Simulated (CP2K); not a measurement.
# C2H4O2 (methyl formate): a first try and a second

Wanted: energy and forces of C2H4O2 (methyl formate), GFN2-xTB.

The results are computed with CP2K 2026.2.

1 further run of the same task is left out (set aside as unsound or not needed).

### Step 1. The molecule

C2H4O2: 8 atoms, total charge 0, spin state singlet. As SMILES, `COC=O`. The shape is that of a PBE0-D4/def2-TZVP optimisation. This is one conformer, not always the lowest.

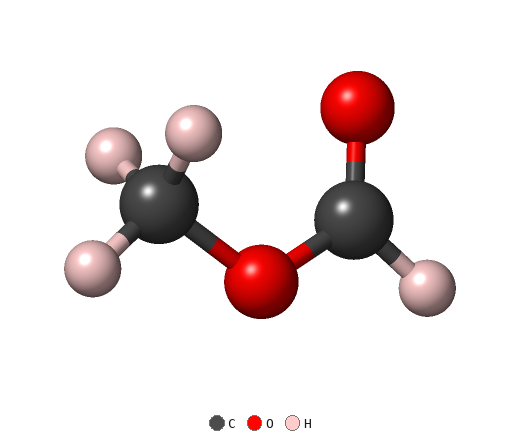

Viewed from a chosen angle; carbon dark grey, oxygen red, hydrogen pink.

### Step 2. Try one

molecule.xyz reads:

```xyz
8

C      0.012500     1.014000    -0.113700
O      0.065700    -0.091700     0.787600
C      0.016500    -1.291800     0.216700
O     -0.066200    -1.504700    -0.957200
H     -0.916500     0.996100    -0.684900
H      0.062500     1.905400     0.506600
H      0.853900     0.981700    -0.806900
H      0.064000    -2.066100     0.996100
```

job.inp reads:

```
&FORCE_EVAL
  METHOD QUICKSTEP
  &DFT
    CHARGE 1
    &QS
      METHOD XTB
      EPS_DEFAULT 1.0E-10
      &XTB
        GFN_TYPE TBLITE
        &TBLITE
          METHOD GFN2
        &END
        CHECK_ATOMIC_CHARGES F
      &END
    &END
    &POISSON
      PERIODIC NONE
      POISSON_SOLVER ANALYTIC
    &END
    &SCF
      SCF_GUESS ATOMIC
      EPS_SCF 1.0E-06
      MAX_SCF 150
      ADDED_MOS 8
      &DIAGONALIZATION
        ALGORITHM STANDARD
      &END
      &MIXING
        METHOD DIRECT_P_MIXING
        ALPHA 0.4
      &END
    &END
    &PRINT
      &MOMENTS
        PERIODIC F
        REFERENCE COM
        MAX_MOMENT 1
      &END
      &MO ON
        ENERGIES T
        OCCUPATION_NUMBERS T
        NDIGITS 6
        &EACH
          QS_SCF 0
        &END
        ADD_LAST NUMERIC
      &END
      &HIRSHFELD OFF
      &END
    &END
  &END
  &SUBSYS
    &CELL
      ABC 13.8 16 14
      PERIODIC NONE
    &END
    &TOPOLOGY
      COORD_FILE_NAME molecule.xyz
      COORD_FILE_FORMAT XYZ
      &CENTER_COORDINATES
      &END
    &END
  &END
  &PRINT
    &FORCES ON
    &END
  &END
&END

&GLOBAL
  PROJECT job
  RUN_TYPE ENERGY_FORCE
  PRINT_LEVEL MEDIUM
&END
```

Launch:

```
$ OMP_NUM_THREADS=1 cp2k.psmp job.inp > job.out
```

The log of the run:

```text
CP2K| version string:                                       CP2K version 2026.2
[...]
 GLOBAL| Method name                                                        CP2K
[...]
 GLOBAL| Run type                                                   ENERGY_FORCE
[...]
                             - Atoms:                                          8
[...]
                             - Spherical basis functions:                     20
[...]
 Number of electrons:                                                         23
[...]
  *** SCF run converged in    23 steps ***
[...]
  Fermi energy:                                                -0.70748702372425
[...]
 TB_DIPOLE| Moment [Debye]          0.07727408       1.96272606       0.88922822
 TB_DIPOLE| Derivative [a.u.]       0.00000000       0.00000000       0.00000000
[...]
 ENERGY| Total FORCE_EVAL ( QS ) energy [hartree]            -13.866791744240016
 FORCES| Atomic forces [hartree/bohr]
 FORCES|   Atom     x               y               z               |f|
 FORCES|      1  1.09071880E-03 -1.32544366E-02  1.76406173E-02   2.20921058E-02
 FORCES|      2 -1.11404971E-03 -1.76832009E-03 -1.58523959E-02   1.59895753E-02
 FORCES|      3 -1.14340441E-03  2.44075239E-02 -1.95767011E-02   3.13094527E-02
 FORCES|      4  1.08880291E-03 -9.17269456E-03  1.69005905E-02   1.92601603E-02
 FORCES|      5 -4.63900382E-03  2.33997314E-03 -5.53252722E-03   7.58977524E-03
 FORCES|      6  4.17369819E-04  5.08564916E-03  5.47652044E-03   7.48533907E-03
 FORCES|      7  3.89422469E-03  2.27136498E-03 -6.14209094E-03   7.61901345E-03
 FORCES|      8  4.05341721E-04 -9.90905992E-03  7.08598691E-03   1.21887235E-02
 FORCES| Sum    -2.54245409E-17  7.97972799E-17 -4.33680869E-16
 FORCES| Total atomic force                                       4.41693456E-16
[...]
```

Wall time 0.49 s (1 thread of Arm Neoverse N1, shared host); peak memory 0.14 GiB.

### Step 3. Diagnosis

The run finished; that doesn't make the result usable.

The fault: the electron count doesn't fit the spin or reference typed: an even count needs an odd multiplicity, an odd count an even one. To mend it: charge 0 in place of 1. That is the species meant; for the charge typed, the multiplicity would have to change.

### Step 4. Second attempt

molecule.xyz is that of step 2.

gas.inp reads:

```
&global
  project gas
  run_type ENERGY_FORCE
  print_level MEDIUM
&end global
&force_eval
  method QS
  &dft
    &qs
      method XTB
      eps_default 1.0E-10
      &xtb
        gfn_type TBLITE
        &tblite
          method GFN2
        &end tblite
        check_atomic_charges F
      &end xtb
    &end qs
    &poisson
      periodic NONE
      poisson_solver ANALYTIC
    &end poisson
    &scf
      scf_guess ATOMIC
      eps_scf 1.0E-06
      max_scf 150
      added_mos 8
      &diagonalization
        algorithm STANDARD
      &end diagonalization
      &mixing
        method DIRECT_P_MIXING
        alpha 0.4
      &end mixing
    &end scf
    &print
      &moments
        periodic F
        reference COM
        max_moment 1
      &end moments
      &mo ON
        energies T
        occupation_numbers T
        ndigits 6
        &each
          qs_scf 0
        &end each
        add_last NUMERIC
      &end mo
      &hirshfeld OFF
      &end hirshfeld
    &end print
  &end dft
  &subsys
    &cell
      abc 13.8 16 14
      periodic NONE
    &end cell
    &topology
      coord_file_name molecule.xyz
      coord_file_format XYZ
      &center_coordinates
      &end center_coordinates
    &end topology
  &end subsys
  &print
    &forces ON
    &end forces
  &end print
&end force_eval
```

Launch:

```
$ OMP_NUM_THREADS=1 cp2k.psmp -i gas.inp > gas.out 2>&1
```

The log of the run:

```text
CP2K| version string:                                       CP2K version 2026.2
[...]
 GLOBAL| Method name                                                        CP2K
[...]
 GLOBAL| Run type                                                   ENERGY_FORCE
[...]
                             - Atoms:                                          8
[...]
                             - Spherical basis functions:                     20
[...]
 Number of electrons:                                                         24
[...]
  *** SCF run converged in    15 steps ***
[...]
  Fermi energy:                                                -0.28045539566925
[...]
 TB_DIPOLE| Moment [Debye]          0.08158273       1.83594092       0.96639890
 TB_DIPOLE| Derivative [a.u.]       0.00000000       0.00000000       0.00000000
[...]
 ENERGY| Total FORCE_EVAL ( QS ) energy [hartree]            -14.443257556431320
 FORCES| Atomic forces [hartree/bohr]
 FORCES|   Atom     x               y               z               |f|
 FORCES|      1  2.05372374E-04  1.00774253E-03  3.08504944E-03   3.25196139E-03
 FORCES|      2 -3.79512768E-04 -5.10122343E-03 -4.76093330E-03   6.98806098E-03
 FORCES|      3 -3.46564671E-05  5.92452830E-03 -1.34301951E-03   6.07494346E-03
 FORCES|      4  1.70186486E-04 -6.76280177E-04  2.60316430E-03   2.69495504E-03
 FORCES|      5 -3.14045426E-04 -5.44089162E-04  7.26999904E-06   6.28259818E-04
 FORCES|      6 -3.23265012E-05  2.43980783E-04 -4.89292235E-04   5.47702946E-04
 FORCES|      7  3.24030639E-04 -5.43977199E-04 -5.84813642E-05   6.35867218E-04
 FORCES|      8  6.09516622E-05 -3.10681647E-04  9.56242664E-04   1.00729252E-03
 FORCES| Sum    -2.82570191E-18 -1.06414443E-16  1.69460800E-16
 FORCES| Total atomic force                                       2.00122415E-16
[...]
```

Run time: 0.42 s. Hardware: 1 thread of Arm Neoverse N1, shared host; peak memory 0.14 GiB.

### Step 5. Results

At GFN2-xTB:

| quantity | value |
| --- | --- |
| total energy | -14.44326 Eh |
| dipole moment (from atomic charges alone) | 2.08 D |
| HOMO energy | -11.84 eV |
| LUMO energy | -6.74 eV |
| HOMO–LUMO gap | 5.11 eV |
| largest force on an atom | 0.359 eV/Å |

What this shows: The dipole comes from point charges on the atoms alone, without atomic dipoles, so it is partial. The largest force is 0.36 eV/Å: the shape isn't a stationary point for this species at this level.
